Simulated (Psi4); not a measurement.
# AgCl: single-point calculation

- system: AgCl
- method: wB97X-D/def2-SVPD, RKS, core potentials def2 (Psi4 1.11)

The geometry comes from this level: PBE0-D4/def2-TZVP.

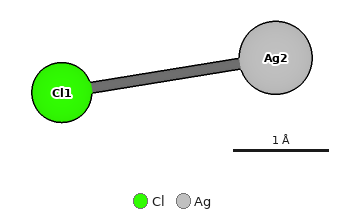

*The input geometry (ball-and-stick view, seen at an oblique angle; atoms are numbered from 1 in the order of the input). Sticks mark near contacts.*

Bond lengths as drawn: Ag–Cl 2.29 Å.

**Input (input.in)**
```
memory 1.6 GB

molecule {
  Cl     0.987600    -0.377500     0.491000
  Ag    -0.958100     0.317400    -0.487000
  symmetry c1
}

set {
  basis def2-SVPD
  scf_type df
  level_shift 0.5
}

E = energy('wb97x-d')
```

Launched with:
```bash
psi4 -n 1 input.in input.out
```

**Log**
```
Psi4 1.11 release

   => Loading Basis Set <=

    Name: DEF2-SVPD
    Role: ORBITAL
    Keyword: BASIS

    !!!  WARNING: ECP capability is in beta. Please check occupations closely.  !!!

   => WB97X-D: Empirical Dispersion <=

    Chai and Head-Gordon Dispersion Correction

        s6 =       1.000000

         ---------------------------------------------------------
                                   SCF
                              RKS Reference
                        1 Threads,   1525 MiB Core
         ---------------------------------------------------------

  ==> Geometry <==

    Molecular point group: c1
    Full point group: C_inf_v

    Geometry (in Angstrom), charge = 0, multiplicity = 1:

       Center              X                  Y                   Z               Mass
    ------------   -----------------  -----------------  -----------------  -----------------
         CL          -0.000000000000     0.000000000000     1.722438876514    34.968852682000
         AG           0.000000000000    -0.000000000000    -0.563412934081   106.905091600000

  Running in c1 symmetry.

  Rotational constants: A = ************  B =      0.12244  C =      0.12244 [cm^-1]
  Rotational constants: A = ************  B =   3670.65802  C =   3670.65802 [MHz]
  Nuclear repulsion =   74.774855593953035

  Charge       = 0
  Multiplicity = 1
  Electrons    = 36
  Nalpha       = 18
  Nbeta        = 18

  ==> Algorithm <==

  SCF Algorithm Type is DF.
  DIIS enabled.
  MOM disabled.
  Fractional occupation disabled.
  Guess Type is SAD.
  Energy threshold   = 1.00e-06
  Density threshold  = 1.00e-06
  Integral threshold = 1.00e-12

  ==> Primary Basis <==

  Basis Set: DEF2-SVPD
    Blend: DEF2-SVPD
    Number of shells: 23
    Number of basis functions: 61
    Number of Cartesian functions: 68
    Spherical Harmonics?: true
    Max angular momentum: 3

  Core potential: DEF2-SVPD
    Number of shells: 4
    Number of ECP primitives: 14
    Number of ECP core electrons: 28
    Max angular momentum: 3

  ==> DFT Potential <==

   => LibXC <=

    Version 7.1.2

   => Composite Functional: WB97X-D <=

    wB97X-D Hyb-GGA Exchange-Correlation Functional

    Deriv               =              1
    GGA                 =           TRUE
    Meta                =          FALSE

    Exchange Hybrid     =           TRUE
    MP2 Hybrid          =          FALSE

   => Exchange-Correlation Functionals <=

    1.0000   wB97X-D range-separated functional

   => Exact (HF) Exchange <=

    0.7780            HF,LR [omega = 0.2000]
    0.2220               HF

   => LibXC Density Thresholds  <==

    XC_HYB_GGA_XC_WB97X_D:  1.00E-14

   => Molecular Quadrature <=

    Radial Scheme          =       TREUTLER
    Pruning Scheme         =           NONE
    Nuclear Scheme         =       TREUTLER

    Blocking Scheme        =         OCTREE
    BS radius alpha        =              1
    Pruning alpha          =              1
    Radial Points          =             75
    Spherical Points       =            302
    Total Points           =          42734
    Total Blocks           =            428
    Max Points             =            255
    Max Functions          =             61
    Weights Tolerance      =       1.00E-15

   => Loading Basis Set <=

    Name: (DEF2-SVPD AUX)
    Role: JKFIT
    Keyword: DF_BASIS_SCF

  ==> Integral Setup <==

  DFHelper Memory: AOs need 0.034 GiB; user supplied 1.053 GiB.
  SCF_SUBTYPE=INCORE selected. In-core MEM_DF algorithm will be used.
  Using in-core AOs.

  ==> MemDFJK: Density-Fitted J/K Matrices <==

    J tasked:                   Yes
    K tasked:                   Yes
    wK tasked:                  Yes
    Omega:                2.000E-01
    Memory [MiB]:              1077
    Algorithm:                 Core
    Schwarz Cutoff:           1E-12
    Mask sparsity (%):       0.2687
    Fitting Condition:        1E-10

   => Auxiliary Basis Set <=

  Basis Set: (DEF2-SVPD AUX)
    Blend: DEF2-UNIVERSAL-JKFIT
    Number of shells: 87
    Number of basis functions: 383
    Number of Cartesian functions: 539
    Spherical Harmonics?: true
    Max angular momentum: 6

  Cached 100.0% of DFT collocation blocks in 0.065 [GiB].

  Minimum eigenvalue in the overlap matrix is 4.9104870603E-03.
  Reciprocal condition number of the overlap matrix is 1.1385562320E-03.
    Using symmetric orthogonalization.

  ==> Pre-Iterations <==

  SCF Guess: Superposition of Atomic Densities via on-the-fly atomic UHF (no occupation information).

   -------------------------
    Irrep   Nso     Nmo
   -------------------------
     A         61      61
   -------------------------
    Total      61      61
   -------------------------

  ==> Iterations <==

                           Total Energy        Delta E     RMS |[F,P]|

   @DF-RKS iter SAD:  -606.62333021249378   -6.06623e+02   0.00000e+00
   @DF-RKS iter   1:  -607.00743816568661   -3.84108e-01   5.76648e-03 ADIIS/DIIS
   @DF-RKS iter   2:  -607.03432354378367   -2.68854e-02   5.54040e-03 ADIIS/DIIS
   @DF-RKS iter   3:  -607.09275388698904   -5.84303e-02   4.23771e-04 ADIIS/DIIS
   @DF-RKS iter   4:  -607.09330131931699   -5.47432e-04   1.97146e-04 ADIIS/DIIS
   @DF-RKS iter   5:  -607.09351392650080   -2.12607e-04   7.26506e-05 DIIS
   @DF-RKS iter   6:  -607.09356682400062   -5.28975e-05   2.00338e-05 DIIS
   @DF-RKS iter   7:  -607.09357307564323   -6.25164e-06   7.08327e-06 DIIS
   @DF-RKS iter   8:  -607.09357361848799   -5.42845e-07   1.84870e-06 DIIS
   @DF-RKS iter   9:  -607.09357364661230   -2.81243e-08   3.03602e-07 DIIS
  Energy and wave function converged.

  ==> Post-Iterations <==

   Electrons on quadrature grid:
      Ntotal   =   35.9999950191 ; deviation = -4.981e-06

    Orbital Energies [Eh]
    ---------------------

    Doubly Occupied:

       1A   -101.625955     2A     -9.528820     3A     -7.280102
       4A     -7.274793     5A     -7.274793     6A     -3.885357
       7A     -2.468085     8A     -2.464494     9A     -2.464494
      10A     -0.843400    11A     -0.484926    12A     -0.468464
      13A     -0.468464    14A     -0.455686    15A     -0.455685
      16A     -0.366282    17A     -0.346748    18A     -0.346748

    Virtual:

      19A     -0.056693    20A      0.048890    21A      0.048890
      22A      0.081114    23A      0.119594    24A      0.180158
      25A      0.184937    26A      0.184937    27A      0.202554
      28A      0.202554    29A      0.250194    30A      0.273910
      31A      0.318726    32A      0.318736    33A      0.370418
      34A      0.370418    35A      0.458280    36A      0.530305
      37A      0.530306    38A      0.660900    39A      0.660900
      40A      0.689101    41A      0.725427    42A      0.725427
      43A      0.740782    44A      0.965381    45A      1.095505
      46A      1.095515    47A      1.102605    48A      1.102605
      49A      1.187024    50A      1.187024    51A      1.198655
      52A      1.523892    53A      2.137442    54A      2.637315
      55A      2.637318    56A      2.639206    57A      2.639206
      58A      2.642905    59A      2.642905    60A      2.721681
      61A     54.310065

    Final Occupation by Irrep:
              A
    DOCC [    18 ]
    NA   [    18 ]
    NB   [    18 ]

  @DF-RKS Final Energy:  -607.09357364661230

   => Energetics <=

    Nuclear Repulsion Energy =             74.7748555939530348
    One-Electron Energy =               -1046.1604004841010465
    Two-Electron Energy =                 394.6262499723316068
    DFT Exchange-Correlation Energy =     -30.3342014772710051
    Empirical Dispersion Energy =          -0.0000772515249179
    VV10 Nonlocal Energy =                  0.0000000000000000
    Total Energy =                       -607.0935736466122989

Computation Completed

Properties will be evaluated at   0.000000,   0.000000,   0.000000 [a0]

Properties computed using the SCF density matrix

 Multipole Moments:

 ------------------------------------------------------------------------------------
     Multipole            Electronic (a.u.)      Nuclear  (a.u.)        Total (a.u.)
 ------------------------------------------------------------------------------------

 L = 1.  Multiply by 2.5417464519 to convert [e a0] to [Debye]
 Dipole X            :         -0.0000000           -0.0000000           -0.0000000
 Dipole Y            :          0.0000003            0.0000000            0.0000003
 Dipole Z            :        -37.4880634           35.1047150           -2.3833484
 Magnitude           :                                                    2.3833484

 ------------------------------------------------------------------------------------

	total time  =          3 seconds =       0.05 minutes

    Psi4 run time: 0:00:03.47
```

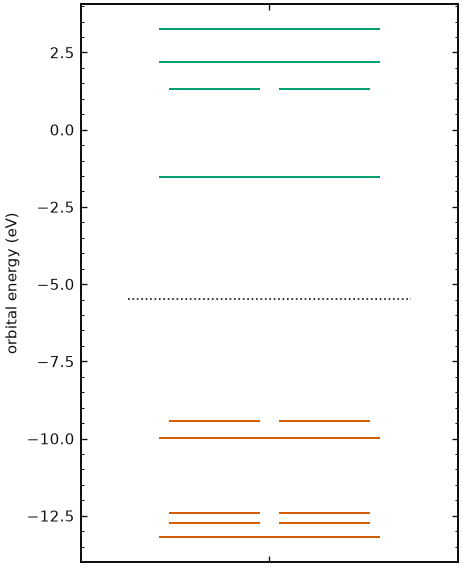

*Orbital energies near the frontier; the dotted line parts filled from empty levels, and levels within 0.02 eV of each other stand side by side.*

Highest filled −9.44 eV, lowest empty −1.54 eV, 7.90 eV apart.

**Results in brief**

```tsv
quantity	value
outcome	converged
total energy	−607.093574 hartree
dispersion energy	−0.000077 hartree
basis functions	61
HOMO	−9.44 eV
LUMO	−1.54 eV
dipole moment	6.06 D
hardware	1 thread of Intel Xeon @ 2.90GHz (Ice Lake), 16 GiB of memory available, shared host
wall time	5.1 s
peak memory	0.3 GiB
```
